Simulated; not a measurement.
# linear Fe chain: one bond drawn out

Wanted: the passage from contact to tunnelling in a linear Fe chain.

Program: an electronic-structure code. Level of theory: DFT RPBE, plane waves, PAW; relaxation of a chain's period, in the first sound run; inputs show where later runs differ. Results are calculated unless marked as measured.

## (1) Set-up

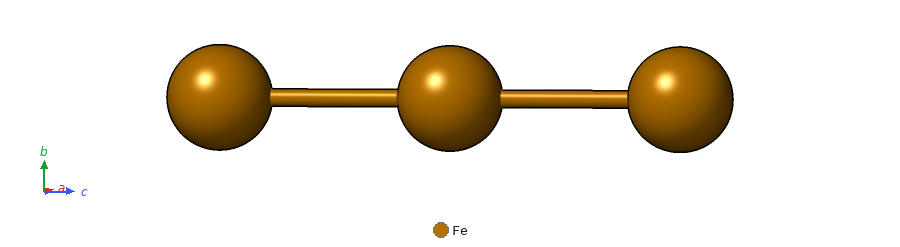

The starting structure, seen from the side, with the c axis across the page (iron orange). 1×1×2 cells are drawn. Some periodic images of atoms are drawn too.

The cell holds 1 atom: 1 Fe. Its edges and angles: a = 7.500 Å, b = 7.500 Å, c = 2.455 Å, α = 90.0°, β = 90.0°, γ = 90.0°. Vacuum lies along a and b. The structure's axis is c.

## (2) Relaxation of atoms and period

Band widths follow the bond lengths, so the chain is relaxed first. The atoms and the third cell vector are free; the box across stays fixed as vacuum. Moments are seeded so that a magnetic state can form if it lies lower. A Fermi-Dirac smearing is set since the result may be a metal. The pressure printed is a third of the stress's trace over the whole box, vacuum included; only the stress along the axis is relaxed.

The input, input.yaml:

```yaml
crystal:
  lattice:
    - [7.5, 0.0, 0.0]
    - [0.0, 7.5, 0.0]
    - [0.0, 0.0, 2.4552]
  atoms:
    - { symbol: Fe, position: [0.5, 0.5, 0.0], spin: 3.0 }
magnetization:
  spin_polarized: true
kpoints:
  mp_grid: { grid: [1, 1, 33] }
scf:
  occupations: { method: fermi_dirac, width: 0.05 }
hamiltonian:
  xc: rpbe
relax:
  cell: { fix: [a, b, alpha, beta, gamma] }
  max_steps: 60
```

On the command line:

```
> dft run input.yaml --threads 4 --pin off --max-ram 8192MiB --backend cpu --events-out ev --progress --plain --runs-dir out
```

Numbers of over 12 decimals in the logs are rounded to 6 here.

The log of the run:

```text
Engine: dft, aarch64-unknown-linux-gnu
Pseudopotentials: kind: paw
Pseudopotential: Fe, paw, valence charge 16, recommended cutoff 420 eV (normal), Fe.paw
Functional definition: RPBE
  parameter kappa = 0.804
  parameter beta = 0.066725
  exchange = rpbe_x(kappa = kappa, mu = beta*pi^2/3)
  correlation = pbe_c(beta = beta)
Crystal: 1 atoms, lattice volume = 138.105 Å³
Basis set: ecut = 420 eV, 2681 PW (Γ), exchange–correlation on 108×108×36 points (8 copies of the dense FFT grid, shifted against one another)
Bands: 14, of which v1, the nominal top of the filled ones, is band 8 counted from 1 (7 counted from 0)
Symmetry: 16 space group operations
Space group: P4/mmm (ITA 123), of the structure as read, at distance tolerance 5.2e-5 Å
Magnetic group: BNS 123.339 (UNI 999), of the structure as read, at distance tolerance 5.2e-5 Å
k-points: 17 of 33
Non-local potential: Fe, projectors of the file, l = 0: 3, l = 1: 2, l = 2: 3, l = 3: 1
PAW form: soft (Blöchl's): semilocal exchange-correlation on the pseudo side does not see the compensation charge
PAW frozen core: Fe, regenerated for the run's functional, and the local potential with it (the file was generated under x = pbe(κ = 0.804, μ = 0.219515), c = pbe(β = 0.066725))
PAW one-centre angular grid: Fe, 590 points (default); XC on 64 Gauss nodes
Initial density: superposition of atomic densities (neutral atoms: chi_scale 0, normalization atom)
Starting moments: Σ|m| = 3 μB on 1 of 1 site
Initial wavefunctions: pseudopotential atomic-orbital guess
Functional: x = rpbe, c = pbe(β = 0.066725)
SCF iter   1: F=—  HF=-4481.596794 eV  |F-HF|=—  |Δ(HF+E_count)|=         —  Δρ=2.92e-2 (↑2.92e-2 ↓1.71e-2)  dr2=1.33e0  dr2_m=4.61e-1  M=3.440 μB ∫|m|=3.447 μB  β_m=0.30  ethr=3.10e-3  ⟨swp⟩=5.4  Hψ=2695  notcnv=0
Mixer restart at iter 1: flushing history
preconditioner: auto → LDOS  [metal: Δε(μ)=0.009 eV  Ē_g=5.716 eV  σ=0.050 eV  W_gap=0.04  n_scr=20 (ndim 8)  ℏωp=8.9 eV  f_vac=0.670  D(μ)=4.96/eV (n_scr^D=28)]
spin=Collinear: LDOS preconditioning applied to the charge; magnetization (m = ρ↑ − ρ↓) channel mixes plain (no charge-response kernel on spin).
SCF iter   2: F=—  HF=-4481.899320 eV  |F-HF|=—  |Δ(HF+E_count)|=   3.03e-1  Δρ=1.68e-2 (↑1.68e-2 ↓1.43e-2)  dr2=4.22e-1  dr2_m=2.43e-1  M=3.475 μB ∫|m|=3.485 μB  β_m=0.55  ethr=3.10e-3  ⟨swp⟩=2.5  Hψ=1074  notcnv=0  defer=6
SCF iter   3: F=—  HF=-4482.302841 eV  |F-HF|=—  |Δ(HF+E_count)|=   4.04e-1  Δρ=3.92e-3 (↑3.57e-3 ↓3.92e-3)  dr2=2.02e-2  dr2_m=1.07e-2  M=3.421 μB ∫|m|=3.445 μB  β_m=0.59  ethr=2.64e-3  ⟨swp⟩=2.9  Hψ=875  notcnv=0  defer=6
SCF iter   4: F=—  HF=-4482.352523 eV  |F-HF|=—  |Δ(HF+E_count)|=         —  Δρ=1.99e-3 (↑1.13e-3 ↓1.99e-3)  dr2=2.10e-3  dr2_m=1.79e-3  M=3.405 μB ∫|m|=3.433 μB  β_m=0.59  ethr=1.26e-4  ⟨swp⟩=3.1  Hψ=1075  notcnv=0  defer=6
Mixer restart at iter 4: flushing history
SCF iter   5: F=—  HF=-4482.359303 eV  |F-HF|=—  |Δ(HF+E_count)|=   6.78e-3  Δρ=1.27e-3 (↑5.57e-4 ↓1.27e-3)  dr2=6.28e-4  dr2_m=7.47e-4  M=3.398 μB ∫|m|=3.426 μB  β_m=0.79  ethr=1.31e-5  ⟨swp⟩=2.2  Hψ=855  notcnv=0  defer=6
SCF iter   6: F=—  HF=-4482.362982 eV  |F-HF|=—  |Δ(HF+E_count)|=   3.68e-3  Δρ=4.01e-4 (↑2.92e-4 ↓4.01e-4)  dr2=1.88e-4  dr2_m=5.99e-5  M=3.396 μB ∫|m|=3.424 μB  β_m=0.84  ethr=3.92e-6  ⟨swp⟩=2.3  Hψ=965  notcnv=0  defer=6
SCF iter   7: F=—  HF=-4482.363085 eV  |F-HF|=—  |Δ(HF+E_count)|=   1.03e-4  Δρ=2.64e-4 (↑2.09e-4 ↓2.64e-4)  dr2=1.25e-4  dr2_m=2.12e-5  M=3.395 μB ∫|m|=3.424 μB  β_m=0.86  ethr=1.18e-6  ⟨swp⟩=2.0  Hψ=938  notcnv=0  defer=6
SCF iter   8: F=—  HF=-4482.363087 eV  |F-HF|=—  |Δ(HF+E_count)|=   2.57e-6  Δρ=1.46e-4 (↑5.87e-5 ↓1.46e-4)  dr2=2.73e-5  dr2_m=6.49e-6  M=3.396 μB ∫|m|=3.424 μB  β_m=0.87  ethr=7.80e-7  ⟨swp⟩=2.1  Hψ=761  notcnv=0  defer=6
SCF iter   9: F=—  HF=-4482.363084 eV  |F-HF|=—  |Δ(HF+E_count)|=   3.00e-6  Δρ=5.86e-5 (↑1.68e-5 ↓5.86e-5)  dr2=3.88e-6  dr2_m=9.36e-7  M=3.396 μB ∫|m|=3.424 μB  β_m=0.93  ethr=1.70e-7  ⟨swp⟩=2.2  Hψ=767  notcnv=0  defer=6
SCF iter  10: F=—  HF=-4482.363087 eV  |F-HF|=—  |Δ(HF+E_count)|=   2.37e-6  Δρ=1.39e-5 (↑5.86e-6 ↓1.39e-5)  dr2=1.45e-7  dr2_m=7.79e-8  M=3.396 μB ∫|m|=3.424 μB  β_m=0.94  ethr=2.42e-8  ⟨swp⟩=2.0  Hψ=875  notcnv=0  defer=6
SCF iter  11: F=—  HF=-4482.363086 eV  |F-HF|=—  |Δ(HF+E_count)|=   7.92e-7  Δρ=6.47e-6 (↑1.32e-6 ↓6.47e-6)  dr2=1.54e-8  dr2_m=1.50e-8  M=3.396 μB ∫|m|=3.424 μB  β_m=0.97  ethr=9.06e-10  ⟨swp⟩=2.5  Hψ=865  notcnv=0  defer=6
SCF iter  12: F=-4482.363085 eV  HF=-4482.363086 eV  |F-HF|=2.84e-7  |Δ(HF+E_count)|=  2.73e-10  Δρ=9.52e-7 (↑2.26e-7 ↓9.52e-7)  dr2=5.21e-10  dr2_m=3.00e-10  M=3.396 μB ∫|m|=3.424 μB  ethr=9.60e-11  ⟨swp⟩=1.9  Hψ=1652  notcnv=0
SCF 1 converged in 12 iterations: F = -4482.363085 eV  dr2 = 5.21e-10
  greatest PAW one-centre occupation: 1.004 electrons in one spin orbital (limit 2), on the Fe atom at site 0 (counted from 0), in its partial waves of l = 1
relax step   1: F+E_penalty+E_count = -4482.36308550 eV  Δ(F+E_penalty+E_count) = +0.000e0 eV  max|allowed force component| = 0.000e0 eV/Å  Δτ_max = 0.0000 Å  P = -0.692 GPa  Ω = 138.105 Å³  fix = [a, b, alpha, beta, gamma]  reactions: a -0.184, b -0.184 GPa  (12 SCF iters, dr2 threshold 1.00e-7 eV, accepted)
Crystal: 1 atoms, lattice volume = 135.205 Å³
Basis set: ecut = 420 eV, 2625 PW (Γ), exchange–correlation on 108×108×36 points (8 copies of the dense FFT grid, shifted against one another)
Initial density: handed on by an earlier stage of this run
Starting moments: Σ|m| = 3 μB on 1 of 1 site; this step starts from the density that it was given
Initial wavefunctions: those handed on with the density
iter 1 solved again at ethr=1.78e-5 eV; its pass at ethr=3.10e-3 eV (dr2=2.85e-3 eV) is discarded
SCF iter   1: F=—  HF=-4482.389033 eV  |F-HF|=—  |Δ(HF+E_count)|=         —  Δρ=1.54e-3 (↑6.83e-4 ↓1.54e-3)  dr2=3.21e-3  dr2_m=4.92e-4  M=3.394 μB ∫|m|=3.418 μB  β_m=0.65  ethr=1.78e-5  ⟨swp⟩=1.7  Hψ=3041  notcnv=0
preconditioner: auto → LDOS  [metal: Δε(μ)=0.046 eV  Ē_g=5.784 eV  σ=0.050 eV  W_gap=0.22  n_scr=8 (ndim 8)  ℏωp=9.0 eV  f_vac=0.700  D(μ)=2.47/eV (n_scr^D=12)]
spin=Collinear: LDOS preconditioning applied to the charge; magnetization (m = ρ↑ − ρ↓) channel mixes plain (no charge-response kernel on spin).
SCF iter   2: F=—  HF=-4482.388675 eV  |F-HF|=—  |Δ(HF+E_count)|=   3.58e-4  Δρ=4.93e-4 (↑2.39e-4 ↓4.93e-4)  dr2=1.54e-4  dr2_m=8.49e-5  M=3.393 μB ∫|m|=3.417 μB  β_m=0.54  ethr=1.78e-5  ⟨swp⟩=2.1  Hψ=832  notcnv=0
[...]
SCF iter   6: F=—  HF=-4482.403493 eV  |F-HF|=—  |Δ(HF+E_count)|=   2.07e-6  Δρ=2.43e-5 (↑1.99e-5 ↓2.43e-5)  dr2=4.22e-7  dr2_m=3.90e-7  M=3.374 μB ∫|m|=3.391 μB  β_m=0.94  ethr=5.11e-9  ⟨swp⟩=2.8  Hψ=1000  notcnv=0
SCF iter   7: F=—  HF=-4482.403493 eV  |F-HF|=—  |Δ(HF+E_count)|=   6.37e-7  Δρ=1.24e-5 (↑1.76e-6 ↓1.24e-5)  dr2=1.14e-7  dr2_m=4.37e-8  M=3.374 μB ∫|m|=3.391 μB  β_m=0.97  ethr=2.64e-9  ⟨swp⟩=2.6  Hψ=872  notcnv=0
SCF iter   8: F=—  HF=-4482.403494 eV  |F-HF|=—  |Δ(HF+E_count)|=   8.67e-8  Δρ=3.57e-6 (↑1.21e-6 ↓3.57e-6)  dr2=2.38e-8  dr2_m=2.28e-9  M=3.374 μB ∫|m|=3.391 μB  β_m=0.98  ethr=7.15e-10  ⟨swp⟩=2.9  Hψ=796  notcnv=0
SCF iter   9: F=-4482.403493 eV  HF=-4482.403493 eV  |F-HF|=5.97e-8  |Δ(HF+E_count)|=   3.12e-8  Δρ=1.24e-6 (↑2.18e-7 ↓1.24e-6)  dr2=1.40e-9  dr2_m=3.85e-10  M=3.374 μB ∫|m|=3.391 μB  ethr=1.49e-10  ⟨swp⟩=3.0  Hψ=1582  notcnv=0
SCF 3 converged in 9 iterations: F = -4482.403493 eV  dr2 = 1.40e-9
relax step   3: F+E_penalty+E_count = -4482.40349344 eV  Δ(F+E_penalty+E_count) = -1.462e-2 eV  max|allowed force component| = 0.000e0 eV/Å  Δτ_max = 0.0000 Å  P = -0.063 GPa  Ω = 130.067 Å³  energy of the carried Pulay correction = +5.058e-4 eV  fix = [a, b, alpha, beta, gamma]  reactions: a -0.191, b -0.191 GPa  (9 SCF iters, dr2 threshold 1.00e-7 eV, accepted)
[...]
relax step   4: F+E_penalty+E_count = -4482.40393158 eV  Δ(F+E_penalty+E_count) = -4.381e-4 eV  max|allowed force component| = 0.000e0 eV/Å  Δτ_max = 0.0000 Å  P = -0.125 GPa  Ω = 130.844 Å³  energy of the carried Pulay correction = +4.555e-4 eV  fix = [a, b, alpha, beta, gamma]  reactions: a -0.191, b -0.191 GPa  (8 SCF iters, dr2 threshold 9.48e-8 eV, accepted)
Basis set: ecut = 420 eV, 2527 PW (Γ), exchange–correlation on 108×108×32 points (8 copies of the dense FFT grid, shifted against one another)
Initial wavefunctions: pseudopotential atomic-orbital guess (no wavefunctions were taken with the density)
iter 1 solved again at ethr=8.39e-8 eV; its pass at ethr=3.10e-3 eV (dr2=1.34e-5 eV) is discarded
SCF iter   1: F=—  HF=-4482.403360 eV  |F-HF|=—  |Δ(HF+E_count)|=         —  Δρ=6.30e-5 (↑3.59e-5 ↓6.30e-5)  dr2=7.83e-6  dr2_m=3.47e-7  M=3.381 μB ∫|m|=3.399 μB  β_m=0.65  ethr=8.39e-8  ⟨swp⟩=3.1  Hψ=3970  notcnv=0
preconditioner: auto → LDOS  [metal: Δε(μ)=0.052 eV  Ē_g=5.954 eV  σ=0.050 eV  W_gap=0.26  n_scr=8 (ndim 8)  ℏωp=9.2 eV  f_vac=0.704  D(μ)=2.50/eV (n_scr^D=12)]
spin=Collinear: LDOS preconditioning applied to the charge; magnetization (m = ρ↑ − ρ↓) channel mixes plain (no charge-response kernel on spin).
SCF iter   2: F=—  HF=-4482.403362 eV  |F-HF|=—  |Δ(HF+E_count)|=   1.10e-6  Δρ=4.67e-5 (↑4.67e-5 ↓2.72e-5)  dr2=5.47e-6  dr2_m=1.49e-7  M=3.381 μB ∫|m|=3.399 μB  β_m=0.59  ethr=4.89e-8  ⟨swp⟩=2.0  Hψ=789  notcnv=0
SCF iter   3: F=—  HF=-4482.403361 eV  |F-HF|=—  |Δ(HF+E_count)|=   9.03e-7  Δρ=1.35e-5 (↑1.35e-5 ↓1.23e-5)  dr2=2.85e-7  dr2_m=1.15e-7  M=3.381 μB ∫|m|=3.399 μB  β_m=0.64  ethr=3.42e-8  ⟨swp⟩=2.0  Hψ=597  notcnv=0
SCF iter   4: F=—  HF=-4482.403359 eV  |F-HF|=—  |Δ(HF+E_count)|=   1.29e-6  Δρ=1.10e-5 (↑1.10e-5 ↓2.88e-6)  dr2=1.91e-7  dr2_m=3.31e-8  M=3.381 μB ∫|m|=3.399 μB  β_m=0.71  ethr=1.78e-9  ⟨swp⟩=2.3  Hψ=876  notcnv=0
SCF iter   5: F=—  HF=-4482.403360 eV  |F-HF|=—  |Δ(HF+E_count)|=   3.64e-7  Δρ=1.83e-6 (↑1.83e-6 ↓1.59e-6)  dr2=1.60e-9  dr2_m=2.79e-9  M=3.381 μB ∫|m|=3.399 μB  β_m=0.76  ethr=1.19e-9  ⟨swp⟩=2.0  Hψ=686  notcnv=0
SCF iter   6: F=—  HF=-4482.403360 eV  |F-HF|=—  |Δ(HF+E_count)|=   7.91e-9  Δρ=1.74e-6 (↑1.74e-6 ↓1.03e-6)  dr2=1.59e-9  dr2_m=1.64e-9  M=3.381 μB ∫|m|=3.399 μB  β_m=0.88  ethr=1.00e-11  ⟨swp⟩=2.5  Hψ=777  notcnv=0
SCF iter   7: F=—  HF=-4482.403360 eV  |F-HF|=—  |Δ(HF+E_count)|=   9.41e-9  Δρ=7.90e-7 (↑1.22e-7 ↓7.90e-7)  dr2=4.05e-10  dr2_m=1.57e-10  M=3.381 μB ∫|m|=3.399 μB  β_m=0.75  ethr=9.96e-12  ⟨swp⟩=2.9  Hψ=790  notcnv=0
SCF iter   8: F=—  HF=-4482.403360 eV  |F-HF|=—  |Δ(HF+E_count)|=   6.95e-9  Δρ=3.02e-7 (↑9.08e-8 ↓3.02e-7)  dr2=2.67e-11  dr2_m=4.03e-11  M=3.381 μB ∫|m|=3.399 μB  β_m=0.87  ethr=2.53e-12  ⟨swp⟩=3.0  Hψ=826  notcnv=0
SCF iter   9: F=—  HF=-4482.403360 eV  |F-HF|=—  |Δ(HF+E_count)|=  5.54e-10  Δρ=1.16e-7 (↑1.16e-7 ↓6.77e-8)  dr2=1.02e-11  dr2_m=6.89e-12  M=3.381 μB ∫|m|=3.399 μB  β_m=0.71  ethr=1.00e-12  ⟨swp⟩=3.0  Hψ=814  notcnv=0
SCF iter  10: F=—  HF=-4482.403360 eV  |F-HF|=—  |Δ(HF+E_count)|=  4.98e-10  Δρ=1.82e-8 (↑1.82e-8 ↓1.13e-8)  dr2=5.46e-13  dr2_m=9.19e-14  M=3.381 μB ∫|m|=3.399 μB  β_m=0.76  ethr=1.00e-12  ⟨swp⟩=2.2  Hψ=566  notcnv=0
SCF iter  11: F=-4482.403360 eV  HF=-4482.403360 eV  |F-HF|=2.91e-11  |Δ(HF+E_count)|=  1.82e-12  Δρ=1.45e-8 (↑3.51e-9 ↓1.45e-8)  dr2=1.96e-13  dr2_m=8.53e-14  M=3.381 μB ∫|m|=3.399 μB  ethr=1.00e-12  ⟨swp⟩=3.6  Hψ=1690  notcnv=0
SCF 5 converged in 11 iterations: F = -4482.403360 eV  dr2 = 1.96e-13
relax step   5: F+E_penalty+E_count = -4482.40335976 eV  Δ(F+E_penalty+E_count) = +5.718e-4 eV  max|allowed force component| = 0.000e0 eV/Å  Δτ_max = 0.0000 Å  P = -0.122 GPa  Ω = 130.844 Å³  fix = [a, b, alpha, beta, gamma]  reactions: a -0.189, b -0.189 GPa  stress off target by 1.23e-2 GPa on what of the cell is left free  SCF on the basis re-selected at this cell (its energy is not comparable with the rows above)  (11 SCF iters)
basis re-selected at this cell: Δ(F+E_penalty+E_count) = +5.718e-4 eV, ΔP = +0.004 GPa vs the last step (what re-selecting the basis moved, of the pressure what is left beyond the Pulay correction that the steps carried, after the strain that the cell walked since its last selection, with what the two solves' SCF thresholds leave and, on support functions, any second-order correction that the steps lacked; it is no measure of the basis error at this ecutwfc). The dense FFT grid was sized anew with the basis: this SCF ran on 54×54×16 points, the steps before it on 54×54×18, so part of this shift can come from that change (see relax.cell in the input reference). [rest of the remark cut]
SCF converged after 11 iterations
Magnetization: 3.3807 μB (9.6903 up, 6.3097 down)
Absolute magnetization: 3.3986 μB (∫|ρ↑−ρ↓|, with the PAW one-centre terms)
Spin contamination: 0.0238 ħ² per cell (⟨S²⟩ above its minimum at these occupations)
Per-site moments (μB) at R_I (Å): [(3.051830, 0.959523)]
Free energy (F): -4482.403360 eV
Harris-Foulkes:  -4482.403360 eV  (|F-HF|=2.91e-11)
Internal energy: -4482.382889 eV  (E = F + TS)
E sigma→0 (E₀):  -4482.393125 eV
Entropy (-TS):   -0.020470 eV (-20.470 meV/atom)
Fermi energy:    -1.759453 eV
--- Per-component energies (eV) ---
  E_band       = -539.625343
  E_kinetic    = 344.710213
  E_local      = -5660.604718  (includes V_loc(G=0)·N_el)
  E_nonlocal   = 228.854356
  E_hartree    = 2501.771382
  E_xc         = -113.059671
  E_vxc        = -144.615110  (∫ρ·V_xc dr)
  E_paw        = -1378.689830  (= ΣΔE_a)
  E_vpaw       = -311.513725  (= ΣTr[D̂ρ^β])
  E_aug_tail   = 0.000837  (compensation charges beyond the density's cutoff)
  E_ewald      = -405.317339
  E_core_change = -0.048119  (= ΣΔE_core)
  E_smearing   = -0.020470  (= −TS)
  E_closure    = 0.000000  (closes the sum)
  Σ components = -4482.403360   (vs F -4482.403360, Δ=0.00e0)
--- Forces (eV/Å), atoms counted from 1 ---
  atom   1  Fe     0.00000000    -0.00000000     0.00000000
  max |Σ_I F_I| component: 2.52e-29 eV/Å
--- Stress (GPa, compression-positive) ---
       -0.188503       0.000000       0.000000
        0.000000      -0.188503       0.000000
        0.000000       0.000000       0.012338
  P = ⅓ Tr σ = -0.1216 GPa (-1.216 kbar)
--- Relaxed structure (4 steps of the walk, 4 accepted, 1 SCFs on fresh bases) ---
  F+E_penalty+E_count = -4482.40335976 eV   max|allowed force component| = 0.000e0 eV/Å   (the final SCF, on the basis selected at the relaxed cell)
  cell:  # Å, volume = 130.8440 Å³
    - [7.5, 0.0, 0.0]
    - [0.0, 7.5, 0.0]
    - [0.0, 0.0, 2.326116]
  atoms:
    - { symbol: Fe, position: [0.5, 0.5, 0.0] }
```

Run time: 8.1 s. Hardware: 4 threads of Arm Neoverse V1, shared host; peak memory 0.41 GiB; 28 s of CPU time.

The steps of the relaxation:

| step | energy less that of the first step (eV) | largest force component (eV/Å) | pressure (GPa) | volume (Å³) |
| --- | --- | --- | --- | --- |
| 1 | 0.0000 | 0.0000 | -0.69 | 138.10 |
| 2 | -0.0258 | 0.0000 | -0.49 | 135.21 |
| 3 | -0.0404 | 0.0000 | -0.06 | 130.07 |
| 4 | -0.0408 | 0.0000 | -0.13 | 130.84 |
| 5* | -0.0403 | 0.0000 | -0.12 | 130.84 |

Relaxation steps marked * repeat the geometry before them on a plane-wave basis chosen anew for their cell, so energy and pressure can jump there.

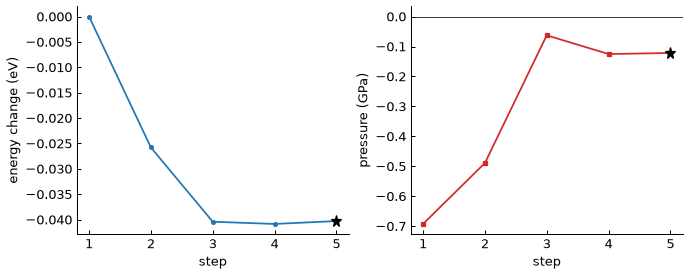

Energy and pressure along the relaxation. Stars mark steps on a basis chosen anew.

| cell as run | before | after | change |
| --- | --- | --- | --- |
| c (Å) | 2.455 | 2.326 | -5.3 % |

The relaxed structure:

```xyz
1
Lattice="7.5000 0.0000 0.0000 0.0000 7.5000 0.0000 0.0000 0.0000 2.3261" Properties=species:S:1:pos:R:3
Fe    3.7500    3.7500    0.0000
```

This step gave:

```
energy at zero smearing    : -4482.3931 eV
total moment               : 3.381 μB
absolute moment            : 3.399 μB
cell length along the wire : 2.326 Å
```

Site moment by atom:

| atom | site moment (μB) |
| --- | --- |
| Fe1 | 3.05 |

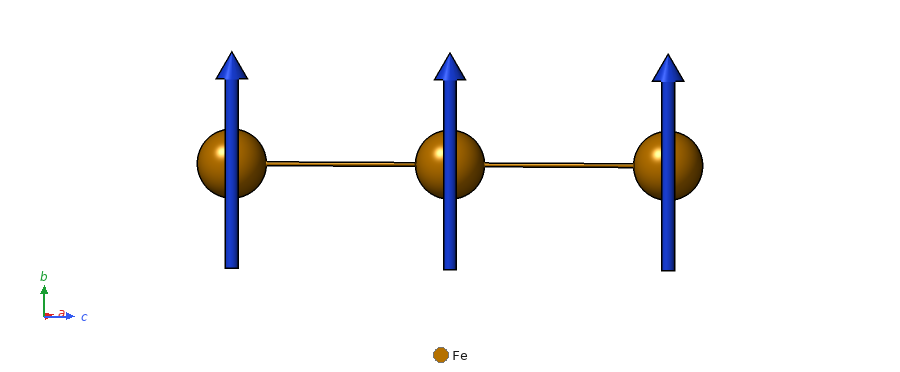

Site moment as arrows, the longest 3.05 μB. Up and down stand for the sign. Arrows give size and sign along the axis of quantisation, drawn up and down the page. 1×1×2 cells are drawn. Some periodic images of atoms are drawn too.

The cell's length comes to 2.326 Å with an absolute moment of 3.40 μB a cell.

(Part 1 of 5 ends here.)

[Logs are printed without paths, hosts, clocks, repeated set-up lines and the standing remarks that a program may print on its own settings, such as how far it seeks lower states.]

[Hosts, paths, dates, database ids (printed as entryN), source tags and the programs' standing remarks are cut or masked in the printed files.]
